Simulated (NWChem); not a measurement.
## SiO2: excited-state calculation (part 1 of 2)

- system: SiO2
- method: CIS/MINI, RHF (NWChem 7.3.0)

The geometry was optimised with HF/MINI.

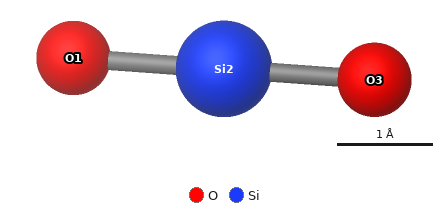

Fig. 1: The structure (ball-and-stick view, seen at a tilt; atoms are numbered from 1 in the order of the input).

**Input**
```
START o2si
TITLE "O2Si"
memory stack 880 mb heap 220 mb global 1100 mb

GEOMETRY units angstrom noautosym
  O      0.000000     0.000000     1.600628
  Si     0.000000     0.000000     0.000000
  O      0.000000     0.000000    -1.600628
END

BASIS spherical bse
  O library MINI
  Si library MINI
END

DFT
  xc hfexch
END

TDDFT
  cis
  nroots 5
  notriplet
END

TASK tddft
```

Launched with:
```bash
nwchem o2si.nw > o2si.out
```

**The program's output**
```
Northwest Computational Chemistry Package (NWChem) 7.3.0
             --------------------------------------------------------

           Job information
           ---------------

    nwchem branch   = 7.3.0
    use scalapack   = T
    input           = o2si.nw
    prefix          = o2si.
    data base       = ./o2si.db
    status          = startup
    nproc           =        1

           Memory information
           ------------------

    heap     =     28835836 doubles =      220.0 Mbytes
    stack    =    115343361 doubles =      880.0 Mbytes
    global   =    144179200 doubles =     1100.0 Mbytes (distinct from heap & stack)
    total    =    288358397 doubles =     2200.0 Mbytes
    verify   = yes
    hardfail = no

           Directory information
           ---------------------

  0 permanent = .
  0 scratch   = .

                                NWChem Input Module
                                -------------------

                                       O2Si
                                       ----

 Scaling coordinates for geometry "geometry" by  1.889725989
 (inverse scale =  0.529177249)

          ------
          auto-z
          ------
  autoz: insufficient variables                     2                    3
     1 autoz failed with cvr_scaling = 1.2 changing to 1.3
  autoz: insufficient variables                     2                    3
     2 autoz failed with cvr_scaling = 1.3 changing to 1.4
  autoz: insufficient variables                     2                    3
     3 autoz failed with cvr_scaling = 1.4 changing to 1.5
  autoz: insufficient variables                     2                    3
     4 autoz failed with cvr_scaling = 1.5 changing to 1.6
  autoz: insufficient variables                     2                    3
     5 autoz failed with cvr_scaling = 1.6 changing to 1.7
  autoz: insufficient variables                     2                    3

 AUTOZ failed to generate good internal coordinates.
 Cartesian coordinates will be used in optimizations.

                             Geometry "geometry" -> ""
                             -------------------------

 Output coordinates in angstroms (scale by  1.889725989 to convert to a.u.)

  No.       Tag          Charge          X              Y              Z
 ---- ---------------- ---------- -------------- -------------- --------------
    1 O                    8.0000     0.00000000     0.00000000     1.60062800
    2 Si                  14.0000     0.00000000     0.00000000     0.00000000
    3 O                    8.0000     0.00000000     0.00000000    -1.60062800

      Atomic Mass
      -----------

      O                 15.994910
      Si                27.976930

 Effective nuclear repulsion energy (a.u.)      84.6351405473

            Nuclear Dipole moment (a.u.)
            ----------------------------
        X                 Y               Z
 ---------------- ---------------- ----------------
     0.0000000000     0.0000000000     0.0000000000

            XYZ format geometry
            -------------------
     3
 geometry
 O                     0.00000000     0.00000000     1.60062800
 Si                    0.00000000     0.00000000     0.00000000
 O                     0.00000000     0.00000000    -1.60062800

 ==============================================================================
                                internuclear distances
 ------------------------------------------------------------------------------
       center one      |      center two      | atomic units |  angstroms
 ------------------------------------------------------------------------------
    2 Si               |   1 O                |     3.02475  |     1.60063
    3 O                |   2 Si               |     3.02475  |     1.60063
 ------------------------------------------------------------------------------
                         number of included internuclear distances:          2
 ==============================================================================

 ==============================================================================
                                 internuclear angles
 ------------------------------------------------------------------------------
        center 1       |       center 2       |       center 3       |  degrees
 ------------------------------------------------------------------------------
    1 O                |   2 Si               |   3 O                |   180.00
 ------------------------------------------------------------------------------
                            number of included internuclear angles:          1
 ==============================================================================

                      Basis "ao basis" -> "" (spherical)
                      -----
  [basis functions not shown]

 Summary of "ao basis" -> "" (spherical)
 ------------------------------------------------------------------------------
       Tag                 Description            Shells   Functions and Types
 ---------------- ------------------------------  ------  ---------------------
 O                            MINI                   3        5   2s1p
 Si                           MINI                   5        9   3s2p

  xc_inp: hfexch multiplicative factor not found.

                                 NWChem DFT Module
                                 -----------------

                                       O2Si

 Summary of "ao basis" -> "ao basis" (spherical)
 ------------------------------------------------------------------------------
       Tag                 Description            Shells   Functions and Types
 ---------------- ------------------------------  ------  ---------------------
 O                            MINI                   3        5   2s1p
 Si                           MINI                   5        9   3s2p

  Caching 1-el integrals

            General Information
            -------------------
          SCF calculation type: DFT
          Wavefunction type:  closed shell.
          No. of atoms     :     3
          No. of electrons :    30
           Alpha electrons :    15
            Beta electrons :    15
          Charge           :     0
          Spin multiplicity:     1
          Use of symmetry is: off; symmetry adaption is: off
          Maximum number of iterations:  50
          AO basis - number of functions:    19
                     number of shells:    11
          Convergence on energy requested:  1.00D-06
          Convergence on density requested:  1.00D-05
          Convergence on gradient requested:  5.00D-04

              XC Information
              --------------
                     Hartree-Fock (Exact) Exchange  1.000

          Convergence Information
          -----------------------
          Convergence aids based upon iterative change in
          total energy or number of iterations.
          Levelshifting, if invoked, occurs when the
          HOMO/LUMO gap drops below (HL_TOL):  1.00D-02
          DIIS, if invoked, will attempt to extrapolate
          using up to (NFOCK): 10 stored Fock matrices.

                    Damping( 0%)  Levelshifting(0.5)       DIIS
                  --------------- ------------------- ---------------
          dE  on:    start            ASAP                start
          dE off:    2 iters         50 iters            50 iters

      Screening Tolerance Information
      -------------------------------
          Density screening/tol_rho:  1.00D-10
          AO Gaussian exp screening on grid/accAOfunc:  14
          CD Gaussian exp screening on grid/accCDfunc:  20
          XC Gaussian exp screening on grid/accXCfunc:  20
          Schwarz screening/accCoul:  1.00D-08

      Superposition of Atomic Density Guess
      -------------------------------------

 Sum of atomic energies:        -435.95861341

      Non-variational initial energy
      ------------------------------

 Total energy =    -435.974419
 1-e energy   =    -772.802010
 2-e energy   =     252.192450
 HOMO         =      -0.432619
 LUMO         =      -0.093599

   Time after variat. SCF:      0.1
   Time prior to 1st pass:      0.1

           Memory utilization after 1st SCF pass:
           Heap Space remaining (MW):       28.83            28834660
          Stack Space remaining (MW):      115.34           115343116

   convergence    iter        energy       DeltaE   RMS-Dens  Diis-err    time
 ---------------- ----- ----------------- --------- --------- ---------  ------
 d= 0,ls=0.0,diis     1   -435.7878660548 -5.20D+02  9.13D-02  7.41D-01     0.1
 d= 0,ls=0.0,diis     2   -435.9128229519 -1.25D-01  3.13D-02  3.11D-01     0.1
 d= 0,ls=0.0,diis     3   -435.9765956260 -6.38D-02  4.13D-03  7.99D-04     0.1
 d= 0,ls=0.0,diis     4   -435.9769205007 -3.25D-04  8.36D-04  4.69D-05     0.1
 d= 0,ls=0.0,diis     5   -435.9769460718 -2.56D-05  7.33D-04  1.17D-05     0.2
  Resetting Diis
 d= 0,ls=0.0,diis     6   -435.9769538614 -7.79D-06  1.79D-05  2.31D-08     0.2
 d= 0,ls=0.0,diis     7   -435.9769538692 -7.79D-09  1.50D-06  3.51D-10     0.2

         Total DFT energy =     -435.976953869202
      One electron energy =     -772.728044095514
           Coulomb energy =      288.849707081449
    Exchange-Corr. energy =      -36.733757402423
 Nuclear repulsion energy =       84.635140547287

 Numeric. integr. density =        0.000000000000

     Total iterative time =      0.1s

                       DFT Final Molecular Orbital Analysis
                       ------------------------------------

 Vector    1  Occ=2.000000D+00  E=-6.852609D+01
              MO Center=  1.8D-18,  3.2D-18, -1.7D-17, r^2= 4.8D-03
   Bfn.  Coefficient  Atom+Function         Bfn.  Coefficient  Atom+Function
  ----- ------------  ---------------      ----- ------------  ---------------
     6      0.988509  2 Si s                  7      0.045110  2 Si s

 Vector    2  Occ=2.000000D+00  E=-2.032445D+01
              MO Center= -2.7D-18, -8.6D-20,  3.8D-11, r^2= 2.6D+00
   Bfn.  Coefficient  Atom+Function         Bfn.  Coefficient  Atom+Function
  ----- ------------  ---------------      ----- ------------  ---------------
     1      0.700269  1 O  s                 15     -0.700269  3 O  s
     2      0.037088  1 O  s                 16     -0.037088  3 O  s

 Vector    3  Occ=2.000000D+00  E=-2.032114D+01
              MO Center= -7.6D-18,  1.2D-17, -3.8D-11, r^2= 2.6D+00
   Bfn.  Coefficient  Atom+Function         Bfn.  Coefficient  Atom+Function
  ----- ------------  ---------------      ----- ------------  ---------------
     1      0.700978  1 O  s                 15      0.700978  3 O  s
     2      0.029335  1 O  s                 16      0.029335  3 O  s

 Vector    4  Occ=2.000000D+00  E=-6.326573D+00
              MO Center= -1.4D-16, -1.1D-16,  5.7D-16, r^2= 1.1D-01
   Bfn.  Coefficient  Atom+Function         Bfn.  Coefficient  Atom+Function
  ----- ------------  ---------------      ----- ------------  ---------------
     7      1.026163  2 Si s                  6     -0.283773  2 Si s

 Vector    5  Occ=2.000000D+00  E=-4.403552D+00
              MO Center=  2.7D-18, -1.3D-19, -4.5D-16, r^2= 1.0D-01
   Bfn.  Coefficient  Atom+Function         Bfn.  Coefficient  Atom+Function
  ----- ------------  ---------------      ----- ------------  ---------------
    11      0.989972  2 Si pz                14      0.047252  2 Si pz

 Vector    6  Occ=2.000000D+00  E=-4.400913D+00
              MO Center=  4.4D-17, -2.5D-17, -8.1D-18, r^2= 1.0D-01
   Bfn.  Coefficient  Atom+Function         Bfn.  Coefficient  Atom+Function
  ----- ------------  ---------------      ----- ------------  ---------------
     9      0.862525  2 Si px                10     -0.490143  2 Si py
    12      0.034882  2 Si px

 Vector    7  Occ=2.000000D+00  E=-4.400913D+00
              MO Center=  5.0D-17,  8.8D-17, -1.6D-19, r^2= 1.0D-01
   Bfn.  Coefficient  Atom+Function         Bfn.  Coefficient  Atom+Function
  ----- ------------  ---------------      ----- ------------  ---------------
    10      0.862525  2 Si py                 9      0.490143  2 Si px
    13      0.034882  2 Si py

 Vector    8  Occ=2.000000D+00  E=-1.289274D+00
              MO Center=  1.6D-16, -1.2D-16,  2.5D-12, r^2= 2.5D+00
   Bfn.  Coefficient  Atom+Function         Bfn.  Coefficient  Atom+Function
  ----- ------------  ---------------      ----- ------------  ---------------
     2      0.626314  1 O  s                 16      0.626314  3 O  s
     8      0.219891  2 Si s                  1     -0.155831  1 O  s
    15     -0.155831  3 O  s                  7     -0.126613  2 Si s
     5     -0.112862  1 O  pz                19      0.112862  3 O  pz
     6      0.026765  2 Si s

 Vector    9  Occ=2.000000D+00  E=-1.265987D+00
              MO Center= -3.2D-17,  2.4D-17, -2.5D-12, r^2= 2.6D+00
   Bfn.  Coefficient  Atom+Function         Bfn.  Coefficient  Atom+Function
  ----- ------------  ---------------      ----- ------------  ---------------
     2      0.637325  1 O  s                 16     -0.637325  3 O  s
     1     -0.160610  1 O  s                 15      0.160610  3 O  s
    14      0.145624  2 Si pz                 5     -0.104478  1 O  pz
    19     -0.104478  3 O  pz                11     -0.091584  2 Si pz
```

The NWChem run behind this (3 atoms in its input) needed 1.2 s of wall time on one thread of AMD EPYC 7B13 (Zen 3). The host was shared, so the time is rough.
